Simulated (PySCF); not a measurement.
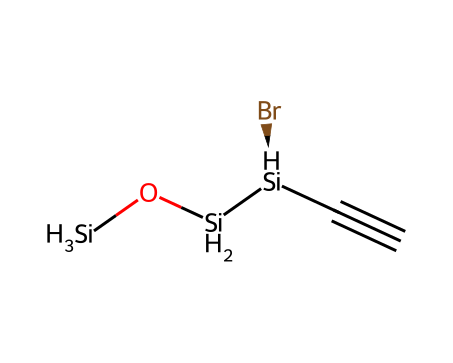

Give its SMILES.

Answer. C#C[Si@H](Br)[SiH2]O[SiH3]

Give the formula, hydrogens included.

Answer. C2H7BrOSi3.

An optimisation with GFN2-xTB gave a structure of which point group?

Answer. C1.

More results for the same structure follow; atom numbers are the same in all pictures, views and colours differ. The computed structure is the end point of a GFN2-xTB optimisation. No frequency run is at hand to confirm it as a minimum.

Geometry

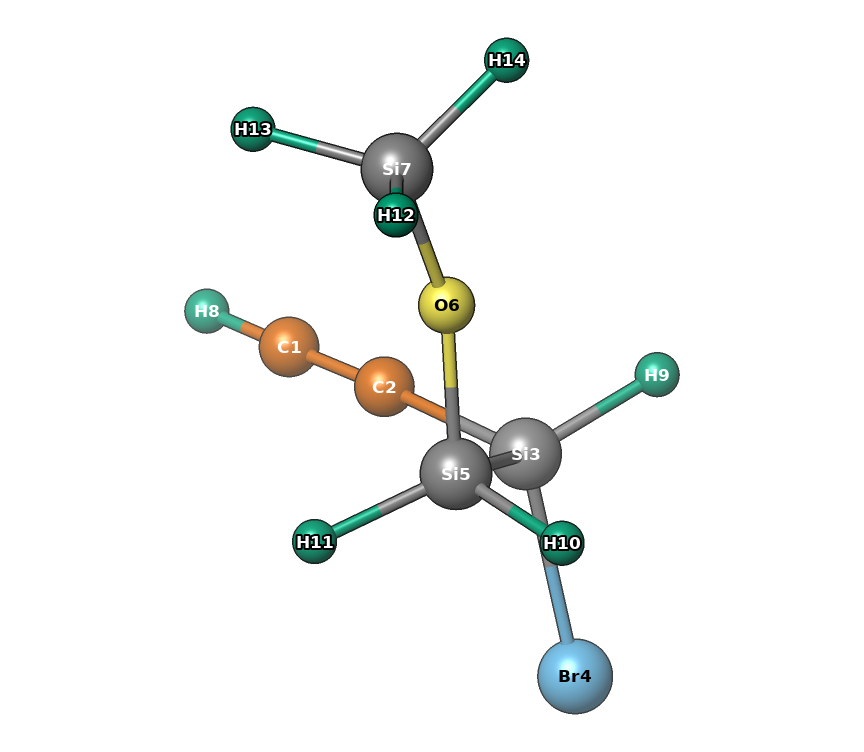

Si3 lies behind Si5. The molecule seen a little off the Si5–Si3 bond, Si5 in front. Atoms fade into the background with distance from the viewer. No frequency run is at hand to confirm it as a minimum.

What is the torsion angle O6–Si5–Si3–Br4? The sign is positive where the front bond must turn clockwise to cover the back bond.

Answer. 173°, antiperiplanar (anti). The bonds about Si5–Si3 are staggered.

Quadrupole coupling

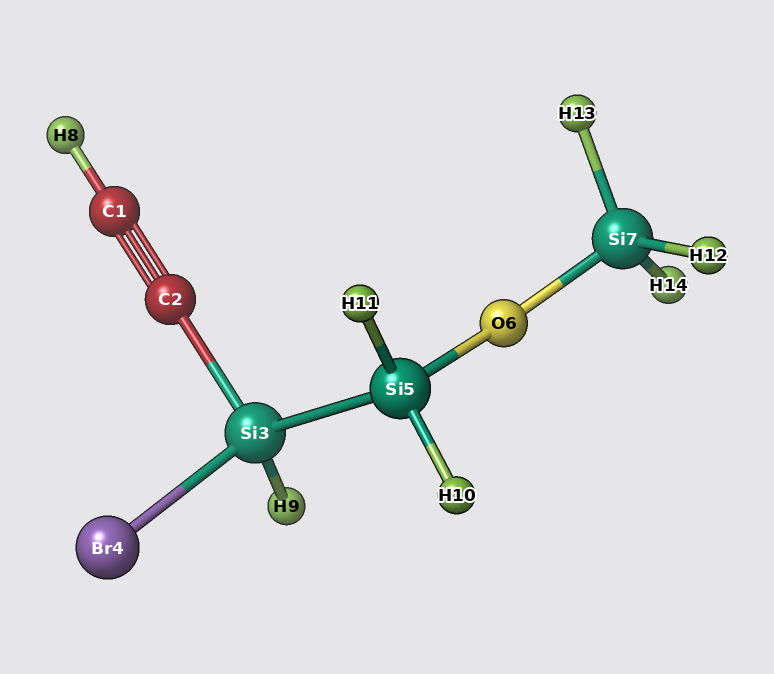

No frequency run is at hand to confirm it as a minimum. Electric field gradients from the ground-state density, B3LYP/pcJ-1 (pcSseg-1 on Br) (PySCF 2.14.0), non-relativistic apart from any core potentials.

Give the largest field-gradient component, the quadrupole coupling constant and the asymmetry for 79Br at Br4 (Q = 313 mb), 17O at O6 (Q = −25.6 mb).

```tsv
atom	V_zz (a.u.)	e²qQ/h (MHz)	η
Br4	4.787	352.0	0.03
O6	1.089	−6.55	0.12
```

Spin–spin coupling

No frequency run is at hand to confirm it as a minimum. Properties computed with B3LYP/pcJ-1 (pcSseg-1 on Br) indirect spin-spin coupling, non-relativistic, gas phase (PySCF 2.14.0). Isotopes: 13C, 1H, 17O, 29Si.

Give the spin–spin coupling constants of these pairs, with the number of bonds between them: Si3/Si5, Si5/H11, Si7/H14, Si3/H11.

```csv
pair,bonds apart,J (Hz)
"Si3, Si5",1,147.7
"Si5, H11",1,−234.2
"Si7, H14",1,−241.1
"Si3, H11",2,−24.9
```

Dipole moment

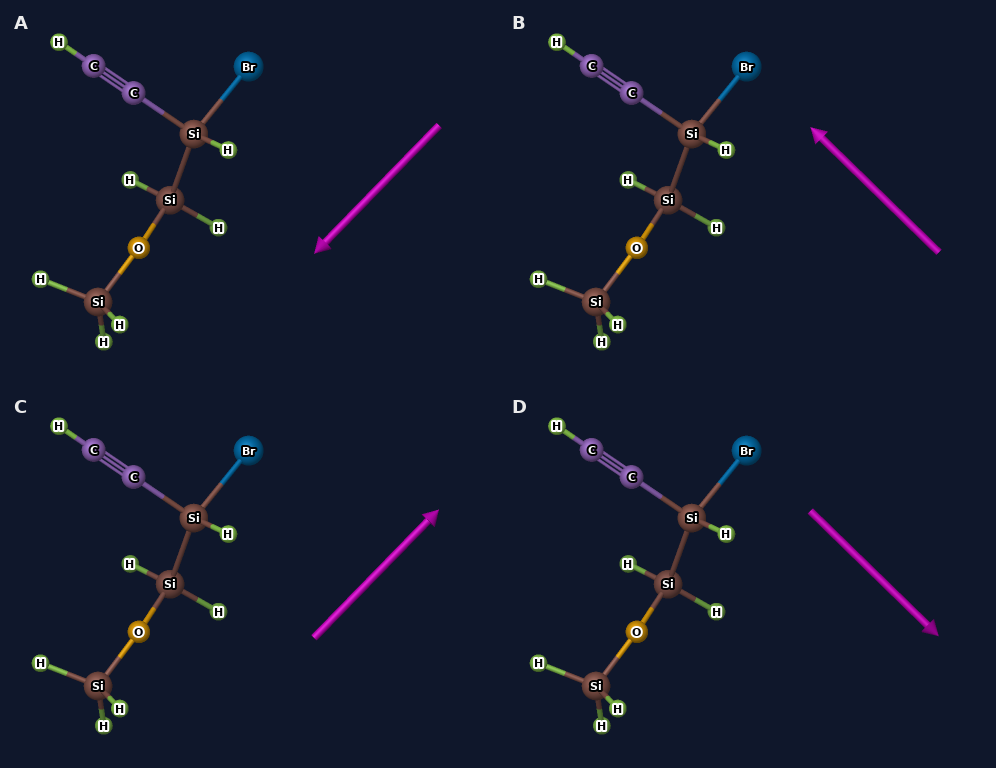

The same molecule four times, each with an arrow. No frequency run is at hand to confirm it as a minimum. Method: B3LYP/pcJ-1 (pcSseg-1 on Br), gas phase (PySCF 2.14.0).

Which arrow points along the dipole moment, from the negative to the positive end?

Answer. A. The dipole moment is 2.74 D.

The geometry is semi-empirical. Around Br, Si such bond lengths and angles can be off by a tenth of an ångström or more and by several degrees, and values that hang on the shape move with them.

The PySCF run behind this (14 atoms in its input) needed 4.2 min (wall time) on one thread of Arm Neoverse N1, with a peak memory of 1.4 GiB. The host was shared, so the time is rough.
